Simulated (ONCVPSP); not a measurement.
Input of ONCVPSP 4.0.1:

```
# ATOM AND REFERENCE CONFIGURATION
# atsym  z   nc   nv     iexc    psfile
  Ga 31.00    5    2  -102130      upf
#
#   n    l    f
    1    0    2.00
    2    0    2.00
    2    1    6.00
    3    0    2.00
    3    1    6.00
    3    2   10.00
    4    0    1.00
#
# PSEUDOPOTENTIAL AND OPTIMIZATION
# lmax
    2
#
#   l,   rc,      ep,       ncon, nbas, qcut
    0    1.65    0.00    4    8    3.60
    1    1.40    0.36    3    7    7.00
    2    0.90    0.00    4    9   20.10
#
# LOCAL POTENTIAL
# lloc, lpopt,  rc(5),   dvloc0
    4    2    0.85    3.00
#
# VANDERBILT-KLEINMAN-BYLANDER PROJECTORs
# l, nproj, debl
    0    2    1.90
    1    3    1.30
    2    1    0.70
#
# MODEL CORE CHARGE
# icmod, fcfact, rcfact
    1    0.20    0.00
#
# LOG DERIVATIVE ANALYSIS
# epsh1, epsh2, depsh
   -3.00    5.00    0.02
#
# OUTPUT GRID
# rlmax, drl
    6.00    0.01
#
# TEST CONFIGURATIONS
# ncnf
    4
# nvcnf
#   n    l    f
    3
    3    2   10.00
    4    0    2.00
    4    1    1.00
#
    2
    3    2   10.00
    4    0    2.00
#
    2
    3    2   10.00
    4    0    0.00
#
    3
    3    2   10.00
    4    0    1.00
    4    1    2.00
#
```

Launched with:
```bash
oncvpsp.x < Ga.dat > Ga.out
```

Functional and relativity: revPBE, scalar-relativistic.

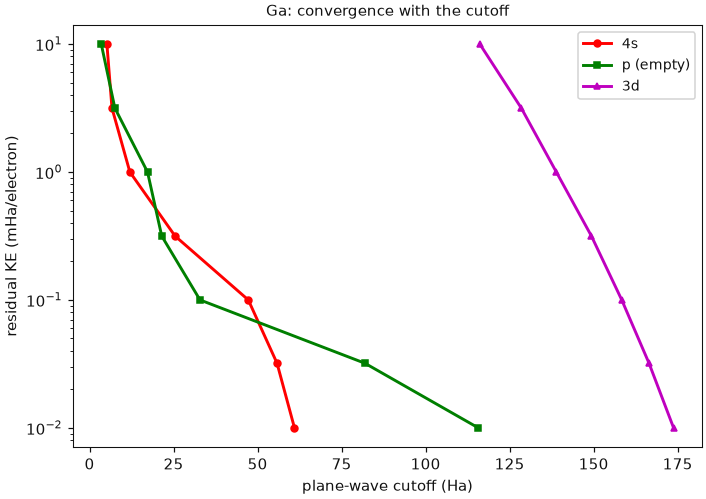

Residual kinetic energy of the pseudo-waves (the first of each channel, and further valence shells) beyond the plane-wave cutoff, as the generator prints it.

**Which wave is the hardest at 1 mHa per electron, and which settings govern it?**

3d, with rc = 0.90 bohr and qcut = 20.1 1/bohr. The optimisation minimises, but can't always remove, the kinetic energy above qcut²/2 = 202.0 Ha, and a larger rc would as a rule soften the wave at some cost in transferability.

**Which cutoffs does the potential need for its occupied states?**

139 Ha for 1 mHa and 158 Ha for 0.1 mHa per electron. The first is set by 3d.

**At which cutoff does each wave reach 1 mHa per electron?**

3d: 139 Ha; p (empty): 17 Ha; 4s: 12 Ha.

The potential isn't sound: its ghost test gives GHOST(-) flagged for p at -119.8 eV; GHOST(+) flagged for s at 54.4 eV (flags above 300 eV left out).

Run time: the ONCVPSP run behind this took 7 s (wall time) on one thread (processor not recorded).
